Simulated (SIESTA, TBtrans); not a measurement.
## Green-function transport: 9 layers of LiF(001) between Fe (100) leads (relaxed at zero bias, lead layers held)

Aim: how much does the transmission of 9 layers of LiF(001) between Fe (100) leads (relaxed at zero bias, lead layers held) hang on the level of theory, and what does each level cost? The current runs along the third cell vector; the first and last atoms are layers of the leads.

Program: SIESTA 5.4.2 and TBtrans 5.4.2. Level of theory: PBE, numerical atomic orbitals (DZP), PseudoDojo norm-conserving files converted to PSML; other levels are named step by step, in the first sound run; inputs show where later runs differ. Results are calculated unless marked as measured.

## 1. Starting point

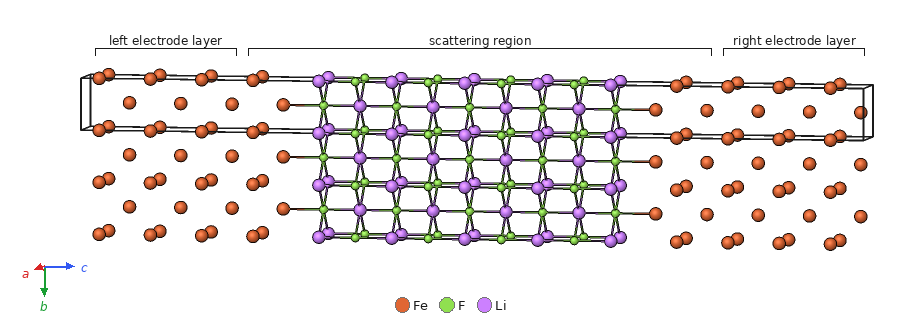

The cell as given, from the side, with the c axis across the page (iron orange, fluorine green, lithium purple). 1×3×1 cells are drawn. Some periodic images of atoms are drawn too.

The cell holds 35 atoms: 17 Fe, 9 F and 9 Li. Its edges and angles: a = 2.866 Å, b = 2.866 Å, c = 43.748 Å, α = 90.0°, β = 90.0°, γ = 90.0°. Regions: left electrode layer, 6 atoms (6 Fe); scattering region, 23 atoms (5 Fe, 9 F and 9 Li); right electrode layer, 6 atoms (6 Fe). The structure's axis is c.

## 2. Relaxing the channel

Contact distances set the coupling to the leads, so they are relaxed before any transport step; the lead layers are held so that they stay copies of the electrode cell.

File RELAX.fdf:

```
SystemLabel RELAX
NumberOfAtoms 35
NumberOfSpecies 3
%block ChemicalSpeciesLabel
  1 26 Fe
  2 9 F
  3 3 Li
%endblock ChemicalSpeciesLabel
LatticeConstant 1.0 Ang
%block LatticeVectors
  2.866000 0.000000 0.000000
  0.000000 2.866000 0.000000
  0.000000 0.000000 43.748000
%endblock LatticeVectors
AtomicCoordinatesFormat Ang
%block AtomicCoordinatesAndAtomicSpecies
  0.000000 0.000000 0.716500 1
  1.433000 1.433000 2.149500 1
  0.000000 0.000000 3.582500 1
  1.433000 1.433000 5.015500 1
  0.000000 0.000000 6.448500 1
  1.433000 1.433000 7.881500 1
  0.000000 0.000000 9.314500 1
  1.433000 1.433000 10.747500 1
  1.433000 1.433000 12.997500 2
  0.000000 0.000000 12.997500 3
  0.000000 0.000000 15.037500 2
  1.433000 1.433000 15.037500 3
  1.433000 1.433000 17.077500 2
  0.000000 0.000000 17.077500 3
  0.000000 0.000000 19.117500 2
  1.433000 1.433000 19.117500 3
  1.433000 1.433000 21.157500 2
  0.000000 0.000000 21.157500 3
  0.000000 0.000000 23.197500 2
  1.433000 1.433000 23.197500 3
  1.433000 1.433000 25.237500 2
  0.000000 0.000000 25.237500 3
  0.000000 0.000000 27.277500 2
  1.433000 1.433000 27.277500 3
  1.433000 1.433000 29.317500 2
  0.000000 0.000000 29.317500 3
  1.433000 1.433000 31.567500 1
  0.000000 0.000000 33.000500 1
  1.433000 1.433000 34.433500 1
  0.000000 0.000000 35.866500 1
  1.433000 1.433000 37.299500 1
  0.000000 0.000000 38.732500 1
  1.433000 1.433000 40.165500 1
  0.000000 0.000000 41.598500 1
  1.433000 1.433000 43.031500 1
%endblock AtomicCoordinatesAndAtomicSpecies
%block DM.InitSpin
  1 2.60
  2 2.60
  3 2.60
  4 2.60
  5 2.60
  6 2.60
  7 2.60
  8 2.60
  27 2.60
  28 2.60
  29 2.60
  30 2.60
  31 2.60
  32 2.60
  33 2.60
  34 2.60
  35 2.60
%endblock DM.InitSpin
XC.Functional GGA
XC.Authors PBE
PAO.BasisSize DZP
PAO.EnergyShift 0.01 Ry
PAO.SplitNorm 0.15
Mesh.Cutoff 200 Ry
ElectronicTemperature 1200 K
Spin polarized
MaxSCFIterations 70
SCF.MustConverge true
SCF.DM.Tolerance 0.001
SCF.H.Tolerance 0.01 eV
SCF.Mixer.Method Pulay
SCF.Mixer.Weight 0.06
SCF.Mixer.History 8
WriteMullikenPop 1
PAO.Polarization.NonPerturbative true
%block kgrid.MonkhorstPack
  4 0 0 0.0
  0 4 0 0.0
  0 0 1 0.0
%endblock kgrid.MonkhorstPack
Diag.ParallelOverK true
MD.TypeOfRun Broyden
MD.Steps 14
MD.MaxForceTol 0.1 eV/Ang
MD.MaxDispl 0.15 Ang
Geometry.Must.Converge false
WriteForces true
WriteMDXmol true
%block Geometry.Constraints
  atom [1 -- 6]
  atom [30 -- 35]
%endblock Geometry.Constraints
```

Run with:

```console
$ OMP_NUM_THREADS=1 mpirun -n 4 siesta RELAX.fdf > relax.out
```

What it wrote:

```text
[set-up: chosen lines alone; mixer, timer, moment and ruler lines and repeats of a warning are left out throughout]
                           *  WELCOME TO SIESTA  *
reinit: Reading from file RELAX.fdf
reinit: System Label: RELAX
Semicore shell(s) with  8 electrons included in the valence for Fe
Semicore shell(s) with  2 electrons included in the valence for Li
%block PAO.Basis                 # Define Basis set
# WARNING: This information might be incomplete!
Fe                    5                    # Species label, number of l-shells
 n=3   0   1                         # n, l, Nzeta
   2.379
   1.000
 n=4   0   2                         # n, l, Nzeta
   6.575      4.796
   1.000      1.000
 n=3   1   1                         # n, l, Nzeta
   2.635
   1.000
 n=4   1   1                         # n, l, Nzeta
   6.575
   1.000
 n=3   2   2                         # n, l, Nzeta
   4.098      2.575
   1.000      1.000
F                     3                    # Species label, number of l-shells
 n=2   0   2                         # n, l, Nzeta
   3.215      2.050
   1.000      1.000
 n=2   1   2                         # n, l, Nzeta
   3.929      2.489
   1.000      1.000
 n=3   2   1                         # n, l, Nzeta
   3.929
   1.000
Li                    3                    # Species label, number of l-shells
 n=1   0   1                         # n, l, Nzeta
   2.447
   1.000
 n=2   0   2                         # n, l, Nzeta
   8.986      6.783
   1.000      1.000
 n=2   1   1                         # n, l, Nzeta
   8.986
   1.000
%endblock PAO.Basis
siesta: System type = bulk
initatomlists: Number of atoms, orbitals, and projectors:     35   494   495
redata: Spin configuration                          = collinear
redata: Mesh Cutoff                                 =   200.0000 Ry
redata: Max. number of SCF Iter                     =       70
Total number of electrons:   362.000000
siesta: k-grid: Number of k-points = 11
  [ 1 -- 6 ]
  [ 30 -- 35 ]
                        Begin Broyden opt. move =      0
Attempting to read DM from file... Failed...
InitMesh: MESH = 30 x 30 x 384 = 345600
InitMesh: Mesh cutoff (required, used) =   200.000   212.935 Ry
[...]
iscf     Eharris(eV)        E_KS(eV)     FreeEng(eV)     dDmax    Ef(eV) dHmax(eV)
   scf:    1   -64598.806100   -65413.582606   -65414.478474  0.518299 -2.335722171.643472
   scf:    2   191010.352730    16771.679628    16770.839667  0.999730 -5.866038**********
   scf:    3   -32245.210813   -62701.938455   -62702.853832  1.057857 -2.997771624.536139
   scf:    4   -66171.035251   -65670.740593   -65671.520794  0.524846 -3.179546 84.950411
   scf:    5   -65726.045836   -65740.311005   -65741.064841  0.181455 -3.290225 51.088036
   scf:    6   -64852.066667   -65469.455885   -65470.164553  0.205421 -3.416217182.166208
   scf:    7   -65769.435650   -65764.821029   -65765.599960  0.165820 -3.664851 26.332284
   scf:    8   -65782.579070   -65777.980264   -65778.731551  0.102375 -4.024074 12.147427
   scf:    9   -65775.218863   -65781.923010   -65782.679409  0.067199 -4.442888 19.339367
   scf:   10   -65788.492680   -65789.162355   -65789.905325  0.049011 -4.636400  6.285604
   scf:   11   -65789.691734   -65789.858517   -65790.561145  0.026832 -4.820355  7.419815
   scf:   12   -65789.313528   -65790.189566   -65790.876349  0.020587 -4.925036  4.368255
[... 180 or more further cycles, with the geometry moves between them ...]
   scf:    9   -65790.971784   -65790.882088   -65791.543386  0.005708 -5.542746  3.843013
   scf:   10   -65790.977705   -65790.940554   -65791.604208  0.003904 -5.538445  2.751527
   scf:   11   -65790.930546   -65791.001902   -65791.666484  0.003416 -5.536888  1.156769
   scf:   12   -65791.013819   -65791.009049   -65791.673065  0.001062 -5.537488  0.793111
   scf:   13   -65791.012120   -65791.010693   -65791.674680  0.000373 -5.537566  0.641680
   scf:   14   -65791.008180   -65791.012600   -65791.676998  0.001815 -5.537891  0.306957
   scf:   15   -65791.012607   -65791.013047   -65791.677413  0.000289 -5.538150  0.181020
   scf:   16   -65791.012141   -65791.013221   -65791.677509  0.000435 -5.538510  0.190914
   scf:   17   -65791.013665   -65791.013596   -65791.677862  0.000219 -5.538991  0.144721
   scf:   18   -65791.013792   -65791.013777   -65791.677935  0.000664 -5.541671  0.133066
   scf:   19   -65791.013875   -65791.013931   -65791.678075  0.000312 -5.541540  0.042094
   scf:   20   -65791.013931   -65791.013940   -65791.678093  0.000062 -5.541724  0.006808
SCF Convergence by DM+H criterion
max |DM_out - DM_in|         :     0.0000618294
max |H_out - H_in|      (eV) :     0.0068081233
SCF cycle converged after 20 iterations
[...]
siesta: E_KS(eV) =           -65791.0139
[...]
Max    0.096311    constrained
[...]
outcoor: Relaxed atomic coordinates (Ang):
[...]
siesta: Final energy (eV):
siesta:  Band Struct. =  -12292.304433
siesta:       Kinetic =   31963.683493
siesta:       Hartree =  206799.151882
siesta:         Edftu =       0.000000
siesta:       Eso     =       0.000000
siesta:    Ext. field =       0.000000
siesta:         Exch. =   -9473.188580
siesta:         Corr. =    -542.311183
siesta:     Bulk bias =       0.000000
siesta:   Exch.-corr. =  -10015.499763
siesta:  Ion-electron = -447520.425332
siesta:       Ion-ion =  152982.075779
siesta:       Ekinion =       0.000000
siesta: D3 dispersion =       0.000000
siesta:         Total =  -65791.013940
siesta:         Fermi =      -5.541724
[...]
WARNING: BASIS_ENTHALPY and BASIS_HARRIS_ENTHALPY files are deprecated. They will be removed in future releases.
[...]
Job completed
Job completed
```

Elapsed: 28 min, on 4 MPI ranks of Arm Neoverse V2, shared host; peak memory 1.3 GiB.

Relaxation path:

```
step  energy less that of the first step (eV)
   1                                   0.0000
   2                                  -0.0389
   3                                  -0.0858
   4                                  -0.0968
   5                                  -0.0996
   6                                  -0.1022
   7                                  -0.1022
   8                                  -0.1040
   9                                  -0.1040
  10                                  -0.0978
  11                                  -0.1041
  12                                  -0.1028
  13                                  -0.1019
  14                                  -0.1021
```

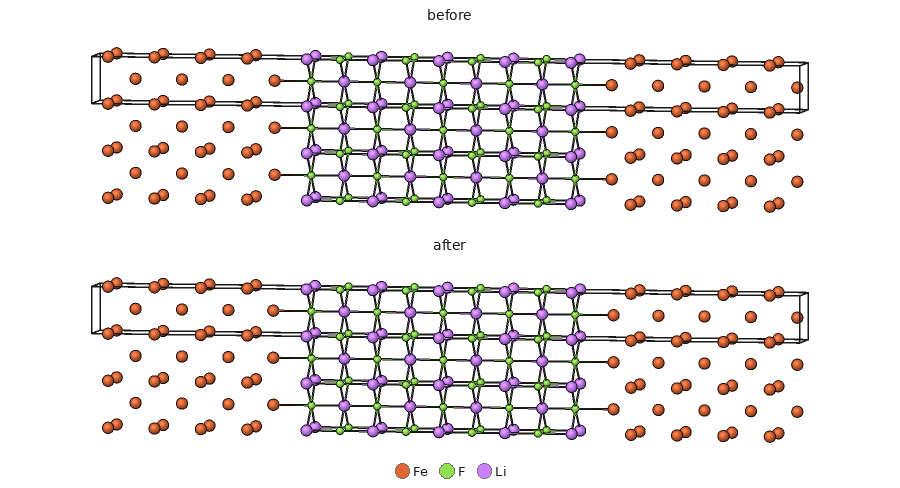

Before and after, at one scale.

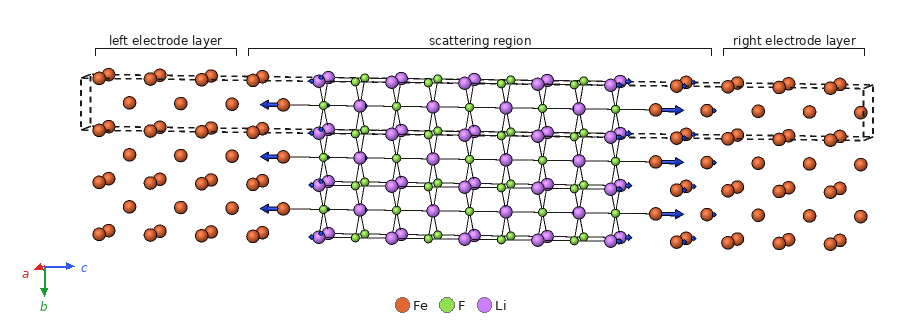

Displacements in the relaxation, exaggerated; the longest in the cell stands for 0.11 Å. 1×3×1 cells are drawn. Some periodic images of atoms are drawn too.

The atoms that moved most (Å):

```
atom     dx     dy      dz  length
Fe27  0.000  0.000   0.114   0.114
 Fe8  0.000  0.000  -0.090   0.090
Li26  0.000  0.000   0.034   0.034
Fe28  0.000  0.000   0.026   0.026
Li10  0.000  0.000  -0.025   0.025
Fe29  0.000  0.000   0.021   0.021
  F9  0.000  0.000   0.015   0.015
Li12  0.000  0.000   0.012   0.012
```

Final coordinates:

```xyz
35
Lattice="2.8660 0.0000 0.0000 0.0000 2.8660 0.0000 0.0000 0.0000 43.7480" Properties=species:S:1:pos:R:3 pbc="T T T"
Fe    0.0000    0.0000    0.7165
Fe    1.4330    1.4330    2.1495
Fe    0.0000    0.0000    3.5825
Fe    1.4330    1.4330    5.0155
Fe    0.0000    0.0000    6.4485
Fe    1.4330    1.4330    7.8815
Fe    0.0000    0.0000    9.3163
Fe    1.4330    1.4330   10.6577
F     1.4330    1.4330   13.0129
Li    0.0000    0.0000   12.9722
F     0.0000    0.0000   15.0418
Li    1.4330    1.4330   15.0497
F     1.4330    1.4330   17.0806
Li    0.0000    0.0000   17.0804
F     0.0000    0.0000   19.1171
Li    1.4330    1.4330   19.1180
F     1.4330    1.4330   21.1557
Li    0.0000    0.0000   21.1564
F     0.0000    0.0000   23.1955
Li    1.4330    1.4330   23.1955
F     1.4330    1.4330   25.2344
Li    0.0000    0.0000   25.2353
F     0.0000    0.0000   27.2760
Li    1.4330    1.4330   27.2698
F     1.4330    1.4330   29.3155
Li    0.0000    0.0000   29.3516
Fe    1.4330    1.4330   31.6812
Fe    0.0000    0.0000   33.0264
Fe    1.4330    1.4330   34.4549
Fe    0.0000    0.0000   35.8665
Fe    1.4330    1.4330   37.2995
Fe    0.0000    0.0000   38.7325
Fe    1.4330    1.4330   40.1655
Fe    0.0000    0.0000   41.5985
Fe    1.4330    1.4330   43.0315
```

Numbers from this step:

| Item | Value |
| --- | --- |
| free energy | -65791.6781 eV |
| Fermi energy | -5.542 eV |
| orbitals | 494 |
| largest force component on a free atom | 0.09631 eV/Å |
| geometry steps | 15 |

Mulliken moment by element, in μB:

```
element  atoms   mean  spread (r.m.s.)  least  largest
     Fe     17   2.42             0.24   2.28     3.05
      F      9   0.00             0.01   0.00     0.02
     Li      9  -0.01             0.02  -0.04     0.01
```

The atoms farthest from the mean of their element:

```
atom        x, y, z (Å)  Mulliken moment (μB)
 Fe8  1.43, 1.43, 10.66                  3.05
Fe27  1.43, 1.43, 31.68                  3.05
Fe30  0.00, 0.00, 35.87                  2.28
Fe32  0.00, 0.00, 38.73                  2.30
 Fe3   0.00, 0.00, 3.58                  2.30
 Fe1   0.00, 0.00, 0.72                  2.31
 Fe5   0.00, 0.00, 6.45                  2.31
Fe34  0.00, 0.00, 41.60                  2.31
```

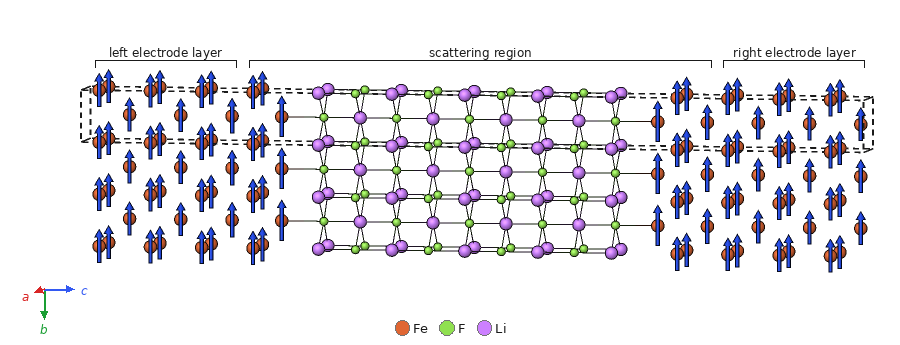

Mulliken moment as arrows, the longest 3.05 μB. Up and down stand for the sign. Arrows give size and sign along the axis of quantisation, drawn up and down the page. 1×3×1 cells are drawn. Some periodic images of atoms are drawn too.

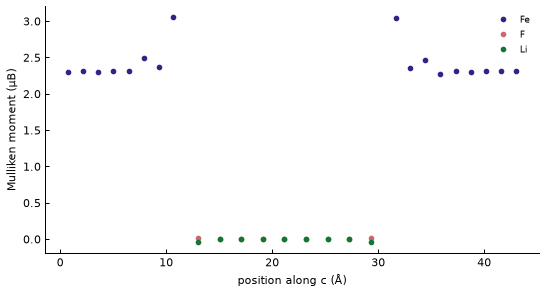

Mulliken moment along the cell.

The path lists 14 of the run's 15 geometries; the energy of the last one is missing from the table. From the first geometry to the last the energy changes by -0.105 eV.

(Part 1 of 4 ends here.)

[Logs are printed without paths, hosts, clocks, repeated set-up lines and the standing remarks that a program may print on its own settings, such as how far it seeks lower states.]

[Hosts, paths, dates, database ids (printed as entryN), source tags and the programs' standing remarks are cut or masked in the printed files.]

[The hand estimate by Mott's formula is printed only where it lies within 25 % of the full integral.]
